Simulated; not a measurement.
# Rb3N (model cell, started as BiF3 type): a soft mode frozen in, part 3 of 3

Which phase does Rb3N (model cell, started as BiF3 type) fall into along its unstable mode, and how much energy does it gain?

DFT PBEsol, scalar-relativistic, plane waves, PAW.

So far. Step 4 (The mode frozen in, largest atomic shift 0.6 Å): The run ends at a pressure of 0.89 GPa, with forces up to 0.12 eV/Å. Step 5 (Energy along the mode, all amplitudes (two of the runs …): The lowest of the steps tried is the last one, at 0.6 Å, 10.6 meV/atom below the parent; the bottom of the well need not coincide with a step.

The structure was built from a prototype and need not be the compound's stable phase.

### Step 6. Relaxation from the frozen mode (continued)

Relaxation path (22 of 36):

| step | energy less that of the first step (eV) | largest force component (eV/Å) | pressure (GPa) | volume (Å³) |
| --- | --- | --- | --- | --- |
| 1 | 0.0000 | 0.1040 | 0.89 | 216.77 |
| 3 | -0.3897 | 0.1820 | 0.75 | 233.09 |
| 4 | -0.6234 | 0.2138 | 0.74 | 240.32 |
| 6 | -1.1655 | 0.1654 | 0.43 | 251.98 |
| 8 | -1.5169 | 0.0388 | 0.09 | 258.26 |
| 9 | -1.5321 | 0.0137 | 0.02 | 258.38 |
| 11 | -1.5315 | 0.0328 | -0.04 | 258.09 |
| 13* | -1.9079 | 0.0118 | 1.16 | 258.35 |
| 14 | -1.9992 | 0.0360 | 0.83 | 266.63 |
| 16 | -2.1657 | 0.0095 | 0.26 | 291.65 |
| 18 | -2.1814 | 0.0139 | 0.08 | 303.59 |
| 19 | -2.1832 | 0.0080 | 0.01 | 304.92 |
| 21* | -2.2615 | 0.0027 | 0.28 | 304.60 |
| 23 | -2.2896 | 0.0086 | 0.00 | 333.30 |
| 24 | -2.2884 | 0.0034 | 0.02 | 336.59 |
| 26 | -2.2870 | 0.0009 | 0.00 | 338.65 |
| 28 | -2.3155 | 0.0309 | 0.00 | 344.65 |
| 29 | -2.3115 | 0.0426 | 0.02 | 352.70 |
| 31 | -2.3152 | 0.0018 | 0.00 | 348.43 |
| 33 | -2.3193 | 0.0044 | 0.00 | 351.11 |
| 34 | -2.3192 | 0.0045 | 0.00 | 351.49 |
| 36* | -2.3204 | 0.0003 | 0.00 | 351.27 |

Relaxation steps marked * repeat the geometry before them on a plane-wave basis chosen anew for their cell, so energy and pressure can jump there. Other such steps can lie between the rows shown. Relaxation steps 11, 29 were tried and not accepted.

The run keeps the 8 symmetry operations that it works with, so distortions that break them were not tested.

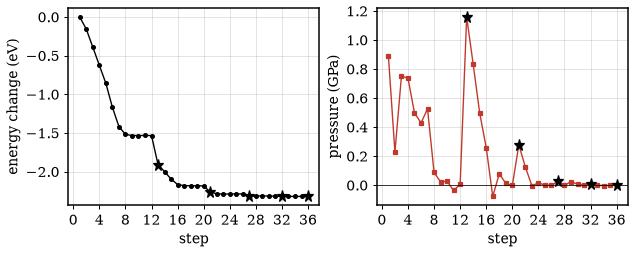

Energy and pressure along the relaxation. Stars mark steps on a basis chosen anew.

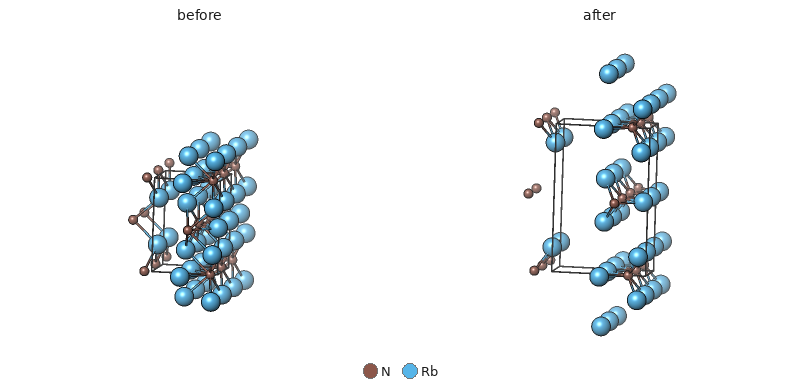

The structure before and after the relaxation, drawn at the same scale. Bonds to atoms that aren't drawn are left out.

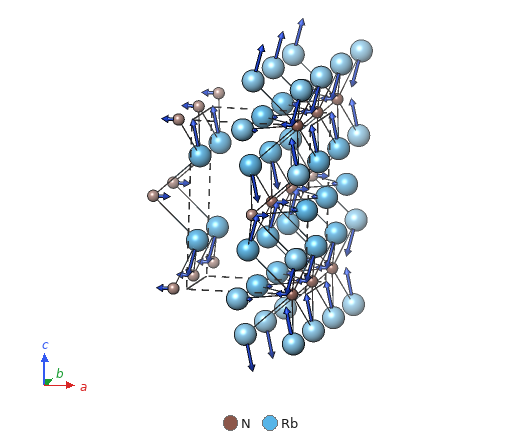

Displacements in the relaxation, scaled, measured against the changing cell; the longest in the cell stands for 1.27 Å. 1×2×1 cells are drawn. Some periodic images of atoms are drawn too.

| cell as run | before | after | change |
| --- | --- | --- | --- |
| a (Å) | 5.352 | 7.632 | +42.6 % |
| b (Å) | 5.352 | 3.856 | -28.0 % |
| c (Å) | 7.569 | 11.936 | +57.7 % |
| volume (Å³/atom) | 27.10 | 43.91 | +62.0 % |

The atoms that moved most (Å, as changes of fractional coordinates times the final cell):

| atom | dx | dy | dz | length |
| --- | --- | --- | --- | --- |
| Rb6 | -1.240 | -0.206 | -0.206 | 1.274 |
| Rb4 | 1.240 | -0.206 | -0.206 | 1.274 |
| Rb3 | 1.240 | 0.206 | 0.206 | 1.274 |
| Rb5 | -1.240 | 0.206 | 0.206 | 1.274 |
| N1 | 0.000 | -0.396 | -0.396 | 0.560 |
| N2 | 0.000 | 0.396 | 0.396 | 0.560 |
| Rb7 | 0.000 | -0.195 | -0.195 | 0.275 |
| Rb8 | 0.000 | 0.195 | 0.195 | 0.275 |

Numbers from this step:

```yaml
pressure: 6.04e-4 GPa
volume_per_atom: 43.91 Å³
gap_on_the_k_mesh: 0 eV
```

The distorted start has space group Pmmn; the relaxation ends in Pmmn.

### Step 7. Modes of the new phase, k-mesh 6×6×4

A relaxed structure may still be a saddle point, so its zone-centre modes are computed. No field response is asked, since the mesh shows no gap.

The input, input.yaml:

```yaml
crystal:
  lattice:
    - [0.0, -5.3968303666, -5.3968303666]
    - [0.0, 2.7264717931, -2.7264717931]
    - [11.9364263065, 0.0, 0.0]
  atoms:
    - { symbol: "N", position: [0.6855251769, 0.5, 0.5] }
    - { symbol: "N", position: [-0.1855251769, 0.0, 0.0] }
    - { symbol: Rb, position: [-0.0435757208, 0.5, 0.8539050388] }
    - { symbol: Rb, position: [0.5435757208, 0.0, 0.3539050388] }
    - { symbol: Rb, position: [-0.0435757208, 0.5, 0.1460949612] }
    - { symbol: Rb, position: [0.5435757208, 0.0, 0.6460949612] }
    - { symbol: Rb, position: [0.5482216568, 0.5, 0.0] }
    - { symbol: Rb, position: [-0.0482216568, 0.0, 0.5] }
kpoints:
  mp_grid: { grid: [6, 6, 4] }
hamiltonian:
  xc: pbesol
scf:
  occupations: { method: methfessel_paxton, width: 0.15 }
output:
  eigenvalues: true
phonons:
  method: dfpt
```

Launch:

```sh
$ dft run input.yaml --threads 4 --pin off --max-ram 7168MiB --backend cpu --events-out ev --progress --plain --runs-dir out
```

Numbers of over 12 decimals in the logs are rounded to 6 here.

The program printed:

```text
[...]
Crystal: 8 atoms, lattice volume = 351.272 Å³
Basis set: ecut = 420 eV, 6863 PW (Γ), exchange–correlation on 108×60×160 points (8 copies of the dense FFT grid, shifted against one another)
Bands: 40, of which v1, the nominal top of the filled ones, is band 32 counted from 1 (31 counted from 0)
Symmetry: 8 space group operations
k-points: 76 of 144 (irreducible under 1 space group operation, time reversal used)
[...]
SCF iter   1: F=—  HF=-20054.964388 eV  |F-HF|=—  |Δ(HF+E_count)|=         —  Δρ=1.30e-2  dr2=1.03e0  ethr=1.77e-3  ⟨swp⟩=9.5  Hψ=13825  notcnv=0
[...]
SCF iter  11: F=-20054.866288 eV  HF=-20054.866288 eV  |F-HF|=1.09e-11  |Δ(HF+E_count)|=  3.64e-12  S|Δr|=    0.00e0  Δρ=3.39e-8  dr2=9.73e-12  ethr=1.00e-12  ⟨swp⟩=12.9  Hψ=18191  notcnv=0
SCF 1 converged in 11 iterations: F = -20054.866288 eV  dr2 = 9.73e-12
[...]
DFPT response loops at Γ: preconditioner auto → Kerker (q_TF=auto, 2.054 Å⁻¹) (partly filled bands, converged f_vac=0.052); β = 1.00, the filter's whole step (`scf.mixing.beta` (0.50) is not read by the response loops under this deck's `scf.mixing.preconditioner`; to damp them name `kerker` or `kerker_dos`, under which they read `scf.mixing.beta`, and type it under 1.00, their step now; both keys bind the ground state too); Broyden in place of MSR1
SCF converged after 11 iterations
[...]
Free energy (F): -20054.866288 eV
[...]
Internal energy: -20054.883504 eV  (E = F + TS)
E sigma→0 (E₀):  -20054.870592 eV
Entropy (-TS):   0.017216 eV (2.152 meV/atom)
Fermi energy:    3.688812 eV
[...]
--- Band table (eV; the first three rows and the last of 76) ---
  k-point 0: bands = [... 28 lower, 2.9821, 3.2589, 3.2663, 3.6856, 3.6897, 4.1128, 4.3057, 5.5112, ... 4 higher]
  k-point 1: bands = [... 28 lower, 3.0305, 3.2285, 3.3388, 3.6862, 3.6891, 3.8342, 4.6517, 5.5633, ... 4 higher]
  k-point 2: bands = [... 28 lower, 3.1341, 3.1341, 3.5456, 3.5456, 3.6876, 3.6876, 5.1300, 5.1300, ... 4 higher]
  k-point 75: bands = [... 28 lower, 3.4072, 3.4072, 3.4663, 3.4663, 5.2747, 5.2747, 5.5966, 5.5966, ... 4 higher]
--- Phonons (Γ-DFPT): 6 representative perturbations + reference, on 76 of 144 k-points (Σ response iterations 25) ---
  k mesh reduced under 1 symmetry operation, with k and −k counted as one. Each operation leaves every solved perturbation unchanged. A smaller set is not used because it would not reduce the number of displacements times k-points to solve
  ASR residual: 3.969e-5 → 0.000e0 eV/Å²; symmetrization residual: 1.336e-5 eV/Å²
  ASR residual per site (eV/Å²): 1.68e-5 1.68e-5 2.09e-5 2.09e-5 2.09e-5 2.09e-5 3.97e-5 3.97e-5
  Γ frequencies (cm⁻¹): 0.00 0.00 0.00 11.10 17.97 19.52 24.31 32.61 43.07 45.18 45.70 47.04 74.24 76.21 76.33 84.77 107.51 117.18 228.96 229.34 246.77 266.02 270.55 276.79
  non-analytic LO–TO correction: not included (Born effective charges unavailable; polar crystals: no LO–TO splitting at Γ)
```

Elapsed: 2.1 min, on 4 threads of Intel Xeon 6975P-C (Granite Rapids), shared host; peak memory 3.4 GiB; 7.3 min of CPU time.

This step gave:

```
sum-rule residual before enforcement                    : 3.97e-5 eV/Å²
point group                                             : mmm
highest optical mode at the zone centre (no LO-TO term) : 276.8 cm⁻¹
lowest optical zone-centre mode                         : 11.1 cm⁻¹
```

Patterns of degenerate modes are one choice out of their space. Modes at Γ, with each element's share of the kinetic energy:

| mode | frequency (cm⁻¹) | symmetry | N % | Rb % |
| --- | --- | --- | --- | --- |
| 1 | 0.0 | acoustic | 5 | 95 |
| 2 | 0.0 | acoustic | 5 | 95 |
| 3 | 0.0 | acoustic | 5 | 95 |
| 4 | 11.1 | B3g | 6 | 94 |
| 5 | 18.0 | Ag | 6 | 94 |
| 6 | 19.5 | B2g | 5 | 95 |
| 7 | 24.3 | B2u | 0 | 100 |
| 8 | 32.6 | B3g | 1 | 99 |
| 9 | 43.1 | Au | 0 | 100 |
| 10 | 45.2 | B2g | 0 | 100 |
| 11 | 45.7 | B3u | 0 | 100 |
| 12 | 47.0 | B1g | 0 | 100 |
| 13 | 74.2 | B3g | 1 | 99 |
| 14 | 76.2 | B1u | 2 | 98 |
| 15 | 76.3 | B2u | 3 | 97 |
| 16 | 84.8 | Ag | 2 | 98 |
| 17 | 107.5 | B1u | 0 | 100 |
| 18 | 117.2 | Ag | 0 | 100 |
| 19 | 229.0 | B3u | 95 | 5 |
| 20 | 229.3 | B2g | 95 | 5 |
| 21 | 246.8 | B2u | 91 | 9 |
| 22 | 266.0 | Ag | 93 | 7 |
| 23 | 270.6 | B3g | 92 | 8 |
| 24 | 276.8 | B1u | 93 | 7 |

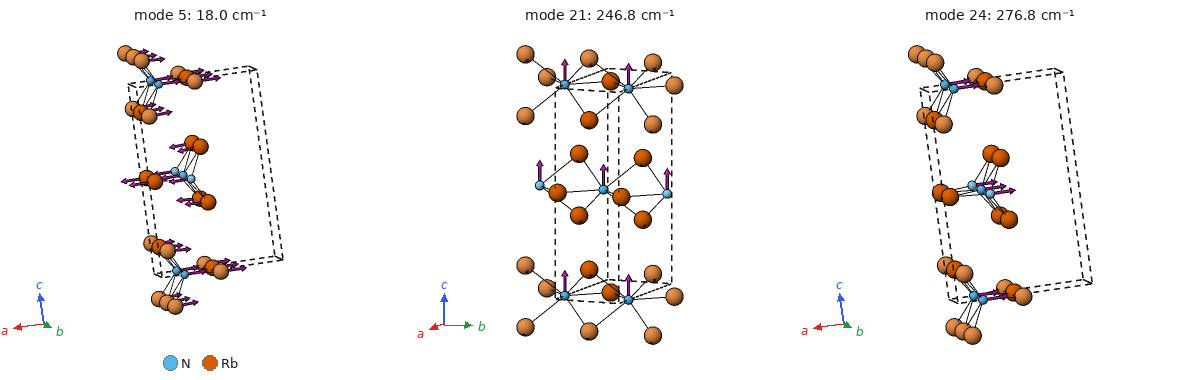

Displacement patterns of modes 5, 21 and 24 at Γ; arrows are exaggerated. Some periodic images of atoms are drawn too.

Before it was imposed, the acoustic sum rule was missed by 4.0e-5 eV/Å². Small misses are needed for a sound result but don't prove that mesh and cutoff are converged. The lowest optical mode is real, 11.1 cm⁻¹.

### Step 8. Results

* unstable mode of the parent: q = (0, -0.5, -0.5), 90i cm⁻¹
* depth at the lowest point sampled: 10.6 meV/atom
* largest atomic shift at that point: 0.6 Å
* space group reached (within 0.01 Å): Pmmn
* energy gained over the parent (first relaxation, on the mesh of the frozen mode): 300 meV/atom
* volume per atom, phase reached: 43.9 Å³
* lowest optical zone-centre mode, phase reached: 11.1 cm⁻¹
* highest optical mode at the zone centre (no LO-TO term), phase reached: 277 cm⁻¹

What this shows: Along this mode the structure falls into Pmmn, 300 meV/atom below the parent. At the parent's cell the well is 10.57 meV/atom deep on the steps tried, with its lowest point at a shift of 0.6 Å. That is the last step tried, so the steps alone don't bracket the bottom of the well. Relaxing atoms and cell changes the gain by +289.82 meV/atom against the lowest step (energies at zero smearing). Most of the total comes from this relaxation. The new phase has no imaginary mode at the zone centre of its cell; other wavevectors were not checked. Of the 6 patterns followed to their end from this parent, this one ends 2.14 meV/atom above the lowest, P2_1/m. Each path keeps the symmetry of its pattern, so a lower phase may lie along a pattern not tried. With no gap, or one that is small against the smearing, the frequencies hang on the k mesh and the smearing, most of all near Kohn anomalies. The program warns that the interpolation holds no quadrupole term, so branches close to Γ can be off in this crystal. The volume moved by more than a tenth on the k mesh of the start, so the energy gain is rough. An optical mode within 15 cm⁻¹ of zero is at the mercy of small errors in the force constants, and even its sign is uncertain. A phonon run warned that its eigensolver left some bands unconverged in a pass. The starting cell was built on a prototype and not taken from a measurement, so the phase need not exist.

[Logs are printed without paths, hosts, clocks, repeated set-up lines and the standing remarks that a program may print on its own settings, such as how far it seeks lower states.]

[Hosts, paths, dates, database ids (printed as entryN), source tags and the programs' standing remarks are cut or masked in the printed files.]
